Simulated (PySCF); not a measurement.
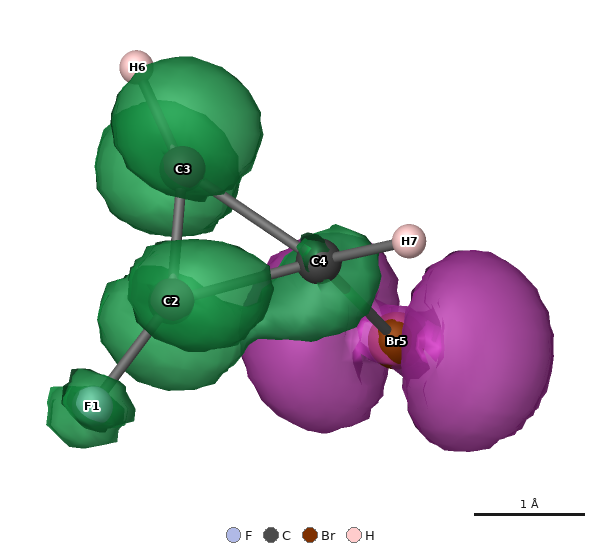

Figure. C$_{3}$H$_{2}$BrF, SMILES `FC1=CC1Br`. Unrelaxed difference density of S₂ less the ground state (TDA singlet states), ±0.05 e/Å³; green: gain, purple: loss.

Level of theory: B3LYP/def2-SVP (PySCF), at a geometry from GFN2-xTB. No frequency check shows the geometry to be a minimum. GFN2-xTB bond lengths at metals and heavier atoms can be off by up to 0.1 Å and shapes distorted, which carries into these values. Without diffuse functions Rydberg states are missing, so the states' numbers hold for this basis only.

Cartesian coordinates (Å):

```
F1       2.5057   -0.9761    0.0674
C2       1.6883    0.0394   -0.0194
C3       1.3642    1.2587    0.2989
C4       0.4317    0.5125   -0.6179
Br5     -1.2942   -0.1425    0.0643
H6       1.5234    2.1582    0.8391
H7       0.3196    0.7506   -1.6670
```

Question: How does the charge move on excitation?

Answer: 0.85 e is displaced in all, of which about 0.8 e passes between atoms: Br5 (0.75 e) loses electrons and C3 (0.33 e) and C2 (0.24 e) gain them. The state: 6.11 eV (203 nm), f = 0.000 (very weak), charge transfer, whose energy this functional puts too low; the leading pair carries 100 %; hole on Br5 (89 %), electron on C3 (36 %), C2 (26 %) and Br5 (13 %); their centroids lie 2.2 Å apart.

Cost of the run: 91 s on 1 thread of Arm Neoverse V1 (shared host), peak memory 0.54 GiB.
